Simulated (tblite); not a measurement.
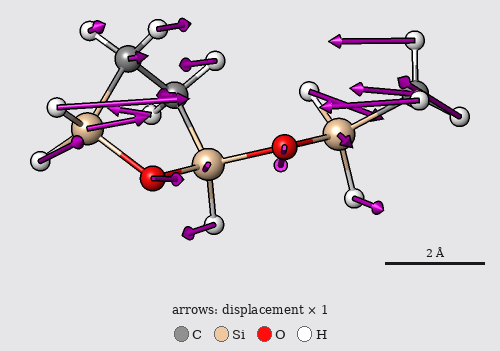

A relaxation of C3H12O2Si3. The starting structure is drawn; purple arrows show the displacements, at their true length. The two geometries are superimposed by the best rigid fit.

The picture is a ball-and-stick view, seen face on.

The calculation used tblite, GFN2-xTB geometry optimisation, gas phase. 

### What did the optimiser do to the structure, and how much energy did it gain?

An H atom moves most after the best rigid fit: 2.74 Å. By element the largest moves are H 2.74 Å, O 1.99 Å, C 1.52 Å, Si 1.35 Å. Near-neighbour distances that change, for instance: Si–Si 2.789 → 3.138 Å, O–Si 1.725 → 1.613 Å, O–Si 1.721 → 1.635 Å, C–Si 1.843 → 1.905 Å. Bond angles that change, for instance: Si–O–Si 108.8° → 150.6°, Si–O–Si 103.2° → 119.4°, C–Si–H 111.8° → 119.6°. Among other motions, torsion angles change about O–Si by about 170°, O–Si by about 155°, C–Si by about 35°. Over 213 geometry steps the energy falls by 126.7 kJ/mol.

The GFN2-xTB geometry optimisation behind this (20 atoms in its input) took 3.8 s on one thread of Arm Neoverse N1, with a peak memory of 0.18 GiB. The host was shared, so the time is rough.
